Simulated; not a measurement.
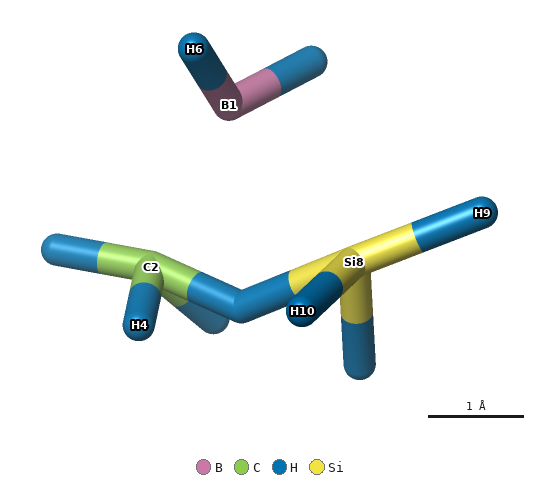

*The structure as given in the input (stick view, seen at a tilt; atoms are numbered from 1 in the order of the input).*

# CH9BSi: geometry relaxation (part 1 of 2)

- system: CH9BSi
- method: RKS PBE0-D4/6-31G*

The input holds or restrains some coordinates. It belongs to a series of runs on one base structure; here: pulled along the bonds that form and break, towards end B. Figures and captions count atoms from 1; the log counts them from 0 in places.

The program's output:
```
The last accepted step is kept in [file] (removed where the run ends without a failure and the disk answers)
Engine: dft, x86_64-unknown-linux-gnu
Functional definition: PBE0
  parameter a = 0.25
  parameter kappa = 0.804
  parameter beta = 0.06672455060314922
  exchange = (1 - a)*pbe_x(kappa = kappa, mu = beta*pi^2/3) + a*exact_x
  correlation = pbe_c(beta = beta)
808 factors; integrals over basis functions are off by at most 5.5e-4 eV
mean field evaluation 1: about -9720.6231 eV, gradient 3.2e1 eV
mean field evaluation 2: about -9720.2288 eV, gradient 3.4e1 eV
mean field evaluation 4: about -9723.4637 eV, gradient 8.2e-1 eV
mean field evaluation 8: about -9723.4851 eV, gradient 4.1e-2 eV
mean field -9723.48508330 eV, -357.3314859963 hartree, gradient 7.3e-5 eV, S^2 0.000000; 0 other end points of the search recorded, 0 dependent functions left out
the calculation of the forces begins
reference -9723.48510751 eV, -357.3314868862 hartree; 17, 17 occupied and 50, 50 virtual orbitals, 808 factors
relax step   1: F+E_penalty+E_count = -9723.66229498 eV  Δ(F+E_penalty+E_count) = +0.000e0 eV  max|allowed force component| = 6.475e0 eV/Å  E_restraint = 34.18331086 eV  max|allowed force component, restraints' pulls added| = 3.635e1 eV/Å  Δτ_max = 0.0000 Å  (24 SCF iters, accepted)
  distance B 0 - Si 7 = 2.2500 Å
  distance H 11 - C 1 = 1.1787 Å
  distance B 0 - C 1 = 1.9500 Å
  distance H 11 - Si 7 = 1.4510 Å
these checks for a lower state are left out or cut short: starts, cluster_reference, orbital_swaps, neighbouring_geometries, increment
808 factors; integrals over basis functions are off by at most 6.1e-4 eV
mean field evaluation 16: about -9722.8517 eV, gradient 1.3e1 eV
mean field -9724.05650397 eV, -357.3524853186 hartree, gradient 1.2e-5 eV, S^2 0.000000; 0 other end points of the search recorded, 0 dependent functions left out
[... from here on the field's lines of each further geometry are left out, up to the last ...]
relax step   2: F+E_penalty+E_count = -9724.23151298 eV  Δ(F+E_penalty+E_count) = -5.692e-1 eV  max|allowed force component| = 3.230e0 eV/Å  E_restraint = 15.97854373 eV  max|allowed force component, restraints' pulls added| = 2.077e1 eV/Å  Δτ_max = 0.1986 Å  (32 SCF iters, accepted)
relax step   3: F+E_penalty+E_count = -9723.74716216 eV  Δ(F+E_penalty+E_count) = +4.844e-1 eV  max|allowed force component| = 4.254e0 eV/Å  E_restraint = 5.40331205 eV  max|allowed force component, restraints' pulls added| = 9.804e0 eV/Å  Δτ_max = 0.1947 Å  (27 SCF iters, accepted)
relax step   4: F+E_penalty+E_count = -9723.73237167 eV  Δ(F+E_penalty+E_count) = +1.479e-2 eV  max|allowed force component| = 4.597e0 eV/Å  E_restraint = 0.87212945 eV  max|allowed force component, restraints' pulls added| = 4.515e0 eV/Å  Δτ_max = 0.1948 Å  (29 SCF iters, accepted)
relax step   5: F+E_penalty+E_count = -9723.84833870 eV  Δ(F+E_penalty+E_count) = -1.160e-1 eV  max|allowed force component| = 6.998e0 eV/Å  E_restraint = 0.04872250 eV  max|allowed force component, restraints' pulls added| = 7.919e0 eV/Å  Δτ_max = 0.1946 Å  (30 SCF iters, accepted)
relax step   6: F+E_penalty+E_count = -9724.85868345 eV  Δ(F+E_penalty+E_count) = -1.010e0 eV  max|allowed force component| = 1.948e0 eV/Å  E_restraint = 0.04426601 eV  max|allowed force component, restraints' pulls added| = 2.227e0 eV/Å  Δτ_max = 0.1946 Å  (28 SCF iters, accepted)
relax step   7: F+E_penalty+E_count = -9725.78345645 eV  Δ(F+E_penalty+E_count) = -9.248e-1 eV  max|allowed force component| = 3.333e0 eV/Å  E_restraint = 0.11564198 eV  max|allowed force component, restraints' pulls added| = 3.680e0 eV/Å  Δτ_max = 0.1913 Å  (26 SCF iters, accepted)
relax step   8: F+E_penalty+E_count = -9726.94225951 eV  Δ(F+E_penalty+E_count) = -1.159e0 eV  max|allowed force component| = 5.068e0 eV/Å  E_restraint = 0.16980254 eV  max|allowed force component, restraints' pulls added| = 6.102e0 eV/Å  Δτ_max = 0.1962 Å  (26 SCF iters, accepted)
relax step   9: F+E_penalty+E_count = -9728.36279338 eV  Δ(F+E_penalty+E_count) = -1.421e0 eV  max|allowed force component| = 5.367e0 eV/Å  E_restraint = 0.22459694 eV  max|allowed force component, restraints' pulls added| = 4.753e0 eV/Å  Δτ_max = 0.1954 Å  (26 SCF iters, accepted)
relax step  10: F+E_penalty+E_count = -9729.34461080 eV  Δ(F+E_penalty+E_count) = -9.818e-1 eV  max|allowed force component| = 2.594e0 eV/Å  E_restraint = 0.10896046 eV  max|allowed force component, restraints' pulls added| = 2.437e0 eV/Å  Δτ_max = 0.1948 Å  (26 SCF iters, accepted)
relax step  11: F+E_penalty+E_count = -9729.74755878 eV  Δ(F+E_penalty+E_count) = -4.029e-1 eV  max|allowed force component| = 1.170e0 eV/Å  E_restraint = 0.03317766 eV  max|allowed force component, restraints' pulls added| = 1.170e0 eV/Å  Δτ_max = 0.1967 Å  (26 SCF iters, accepted)
relax step  12: F+E_penalty+E_count = -9729.85196508 eV  Δ(F+E_penalty+E_count) = -1.044e-1 eV  max|allowed force component| = 8.416e-1 eV/Å  E_restraint = 0.01557726 eV  max|allowed force component, restraints' pulls added| = 8.416e-1 eV/Å  Δτ_max = 0.2000 Å  (24 SCF iters, accepted)
relax step  13: F+E_penalty+E_count = -9729.92159271 eV  Δ(F+E_penalty+E_count) = -6.963e-2 eV  max|allowed force component| = 7.644e-1 eV/Å  E_restraint = 0.00911024 eV  max|allowed force component, restraints' pulls added| = 1.771e-1 eV/Å  Δτ_max = 0.1995 Å  (26 SCF iters, accepted)
the calculation of the forces begins
reference -9729.77907951 eV, -357.5627860910 hartree; 17, 17 occupied and 50, 50 virtual orbitals, 808 factors
relax step  14: F+E_penalty+E_count = -9729.92810175 eV  Δ(F+E_penalty+E_count) = -6.509e-3 eV  max|allowed force component| = 7.148e-1 eV/Å  E_restraint = 0.00766946 eV  max|allowed force component, restraints' pulls added| = 1.363e-1 eV/Å  Δτ_max = 0.0978 Å  (22 SCF iters, accepted)
```

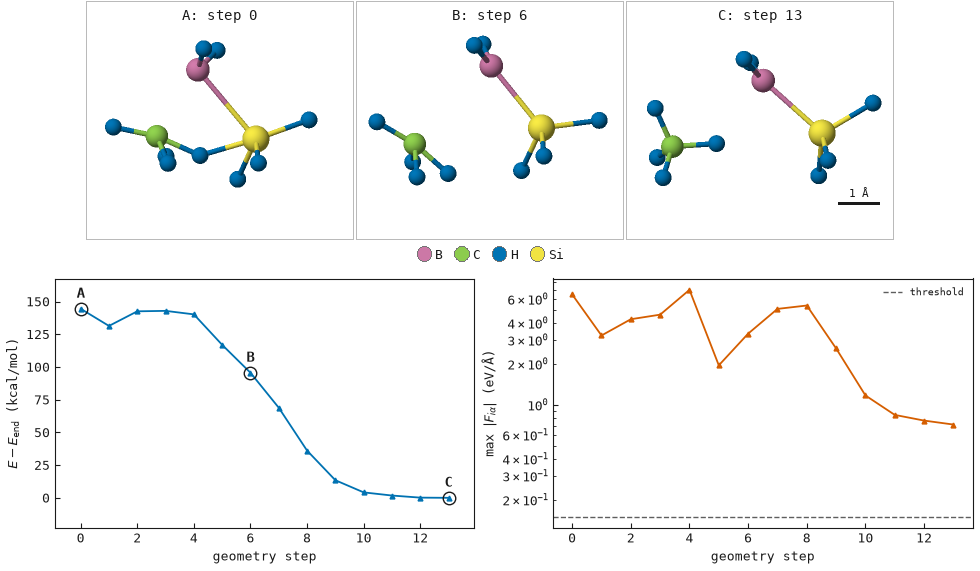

*Frames of the restrained relaxation (ball-and-stick view, seen on its broad side) above the curves, on which the letters mark them (the first geometry is step 0 here and step 1 in the log).*

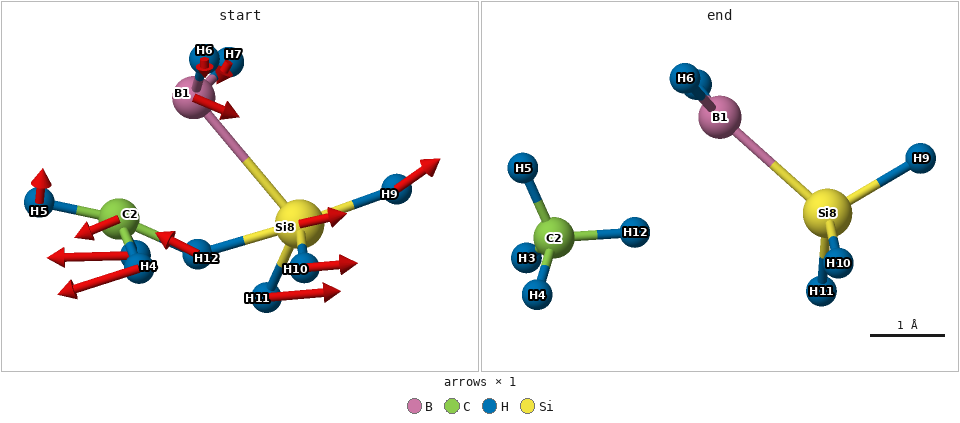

*Before (left) and after (right) the restrained relaxation, at one scale (ball-and-stick view, seen on its broad side). The red arrows give the displacements, at true length.*

The atom that moves furthest after the best rigid fit is H3 (1.22 Å). Largest moves by element: H 1.22 Å, B 0.69 Å, Si 0.68 Å, C 0.66 Å. Among the contacts that change: Si8–H12 1.451 → 2.662 Å, B1–Si8 2.250 → 1.972 Å, C2–H12 1.179 → 1.105 Å, Si8–H9 1.460 → 1.496 Å. Bonds break: Si8–H12 (1.45 → 2.66 Å). Among the angles that change: H5–C2–H12 167.3° → 110.5°, H4–C2–H12 60.6° → 107.5°, H3–C2–H12 69.6° → 107.8°. The energy falls by 144.5 kcal/mol in 13 geometry steps. The largest force component goes from 6.5 to 0.71 eV/Å. (Atoms are counted from 1 in the order of the input.)

```
  distance B 0 - Si 7 = 1.9720 Å
  distance H 11 - C 1 = 1.1052 Å
  distance B 0 - C 1 = 2.7997 Å
  distance H 11 - Si 7 = 2.6617 Å
808 factors; integrals over basis functions are off by at most 6.0e-4 eV
mean field -9729.77905509 eV, -357.5627851934 hartree, gradient 5.0e-5 eV, S^2 0.000000; 1 other end points of the search recorded, 0 dependent functions left out
the calculation of the forces begins
reference -9729.77907951 eV, -357.5627860910 hartree; 17, 17 occupied and 50, 50 virtual orbitals, 808 factors
Total energy: -9729.92812617 eV, -357.5682634546 hartree
Atom 0 at    -0.150389    -0.633283    -0.093729 Å, force     0.027843     0.714766    -0.148386 eV/Å
Atom 1 at     0.044169     0.346638     2.521655 Å, force     0.008390     0.020847    -0.029984 eV/Å
Atom 2 at    -0.876576     0.640530     3.028187 Å, force    -0.020495    -0.008611    -0.011615 eV/Å
Atom 3 at     0.790806     0.012490     3.243966 Å, force     0.026600    -0.009992     0.003885 eV/Å
Atom 4 at     0.433936     1.178971     1.935956 Å, force     0.012657     0.034062     0.006141 eV/Å
Atom 5 at     0.881100    -0.077834    -0.346965 Å, force     0.006901    -0.036321     0.037292 eV/Å
Atom 6 at    -1.150714     0.018197    -0.216153 Å, force     0.002611    -0.029876     0.034621 eV/Å
Atom 7 at    -0.271366    -2.580545     0.193369 Å, force    -0.059095    -0.710212     0.082979 eV/Å
Atom 8 at    -0.700085    -3.182651    -1.107073 Å, force    -0.005396    -0.008680    -0.046850 eV/Å
Atom 9 at     1.001741    -3.252570     0.585871 Å, force     0.008829     0.019867     0.018557 eV/Å
Atom 10 at    -1.309811    -2.953259     1.200579 Å, force     0.001821    -0.001520     0.002073 eV/Å
Atom 11 at    -0.190311    -0.511485     1.865837 Å, force    -0.010668     0.015670     0.051288 eV/Å
Dipole moment:     0.028666     0.203110     0.168856 e Å
```

Trajectory as extended XYZ (Å, eV, eV/Å), 14 frames, from step=1 to step=14:
```
12
Properties=species:S:1:pos:R:3:forces:R:3 step=1 energy=-9723.66230
B     0.0000    0.0000    0.0000   -0.3923  -2.7357   3.0555
C     0.0000    0.0000    1.9500   -0.2796   4.4155  -1.5729
H    -0.9996   -0.3092    2.3205    0.2155   1.5348   0.5449
H     0.7676   -0.7111    2.3205    0.9725   0.9984   1.1707
H     0.2320    1.0203    2.3205    0.1883  -0.5414   0.5960
H     1.0305    0.0000   -0.5950    0.4670   0.1655   0.4513
H    -1.0305    0.0000   -0.5950   -0.5828   0.7198   0.4465
Si   -0.2882   -2.1157    0.7095    0.5131  -3.1459  -6.4746
H    -0.8713   -2.9147   -0.3644   -0.5109  -0.6594  -0.0837
H     1.0024   -2.6819    1.0906    0.4422  -0.7077   0.5098
H    -1.1828   -2.1252    1.8632   -0.4747  -0.9681   0.8463
H    -0.1576   -1.1573    1.7911   -0.5583   0.9242   0.5103
12
Properties=species:S:1:pos:R:3:forces:R:3 step=2 energy=-9724.23151
B    -0.0118   -0.1214   -0.1167   -0.1486  -3.2301   2.7846
C     0.0007    0.0531    2.1010   -0.5501   0.5788  -2.5254
H    -1.0101   -0.2847    2.3429   -0.4121   1.3294   1.3810
H     0.7866   -0.6931    2.3488    0.9995   0.7509   1.7123
H     0.2422    1.0465    2.3532    0.5532   0.9096   0.3976
H     1.0471    0.0004   -0.6024    0.6451   0.6048   0.0829
H    -1.0545    0.0086   -0.6053   -1.0181   1.2384  -0.1071
Si   -0.2883   -2.1827    0.5226    1.7981   2.5267   0.4861
H    -0.8947   -2.9514   -0.4021   -1.6303  -2.6523  -2.0302
H     1.0009   -2.6925    1.0871   -0.0476  -0.5071  -0.0258
H    -1.1657   -2.1411    1.8354    0.4166  -0.5232  -0.7036
H    -0.1501   -1.0365    1.9469   -0.6059  -1.0259  -1.4525
12
Properties=species:S:1:pos:R:3:forces:R:3 step=3 energy=-9723.74716
B    -0.0203   -0.2539   -0.2305    0.0911  -2.0994   2.0329
C    -0.0018    0.0866    2.2256   -0.1875   0.0115  -2.1297
H    -1.0226   -0.2654    2.3723   -0.7378   1.2407   1.3835
H     0.8017   -0.6830    2.3799    0.9410   0.8909   1.6100
H     0.2535    1.0733    2.3537    0.7549   1.9323   0.2348
H     1.0588    0.0153   -0.6049    0.3895   0.6632  -0.1186
H    -1.0736    0.0342   -0.6119   -0.8340   1.2471  -0.3221
Si   -0.2643   -2.2070    0.3602    2.2756   3.6161   4.2542
H    -0.9258   -3.0054   -0.4441   -2.2112  -3.4637  -2.7100
H     0.9959   -2.6973    1.0815   -0.3367  -0.4011  -0.6029
H    -1.1493   -2.1428    1.8085    0.6355  -0.4748  -1.5879
H    -0.1497   -0.9494    2.1211   -0.7804  -3.1627  -2.0441
12
Properties=species:S:1:pos:R:3:forces:R:3 step=4 energy=-9723.73237
B    -0.0225   -0.3678   -0.3308   -0.0718   0.0675   1.1799
C     0.0012    0.1324    2.3232   -0.1275  -0.2335  -1.8091
H    -1.0544   -0.2194    2.4270    0.0878   1.3094   0.6394
H     0.8250   -0.6508    2.4398    0.3607   1.0334   0.8345
H     0.2887    1.1750    2.3462    0.0556  -0.3867   0.1539
H     1.0653    0.0396   -0.6109   -0.1450   0.3218  -0.1324
H    -1.0905    0.0779   -0.6211    0.0961   0.6043  -0.1581
Si   -0.2256   -2.2411    0.2358    1.2864   2.1222   4.5973
H    -0.9747   -3.0991   -0.4982   -1.4750  -2.5329  -1.7317
H     0.9914   -2.7180    1.0497   -0.2892  -0.4033  -0.8811
H    -1.1285   -2.1616    1.7367    0.6627  -0.3417  -1.6129
H    -0.1729   -0.9619    2.3140   -0.4407  -1.5604  -1.0797
12
Properties=species:S:1:pos:R:3:forces:R:3 step=5 energy=-9723.84834
B    -0.0335   -0.4065   -0.3729   -0.0473   0.8048   0.9846
C     0.0007    0.1716    2.3428   -1.1687  -6.9979  -2.0410
H    -1.0169   -0.0776    2.4935   -1.8683   0.5677   0.4937
H     0.8087   -0.5545    2.5313    0.8630   0.0615   0.5176
H     0.2891    1.0817    2.3156    2.0766   6.3305   0.2581
H     1.0388    0.0636   -0.6300   -0.1286   0.0805  -0.1198
H    -1.0713    0.1332   -0.6388    0.1365   0.2506  -0.1004
Si   -0.2223   -2.2549    0.2307    0.0588   0.3440   3.0289
H    -0.9740   -3.2093   -0.5274   -0.3578  -1.0376  -0.7236
H     1.0136   -2.7961    0.9397   -0.2026  -0.1828  -0.6007
H    -1.1101   -2.2037    1.6253    0.5528  -0.1590  -1.1193
H    -0.2202   -0.9423    2.5018    0.0856  -0.0624  -0.5781
```

The PBE0-D4/6-31G* relaxation behind this (12 atoms in its input) took 34 s (wall time) on one thread of AMD EPYC 7B13 (Zen 3), with a peak memory of 0.16 GiB. Launch command: `dft run input.yaml --threads 1 --pin off --max-ram 2048MiB --backend cpu --events-out ev --progress --plain --runs-dir out`. The host was shared, so the time is rough. The program was a development build.
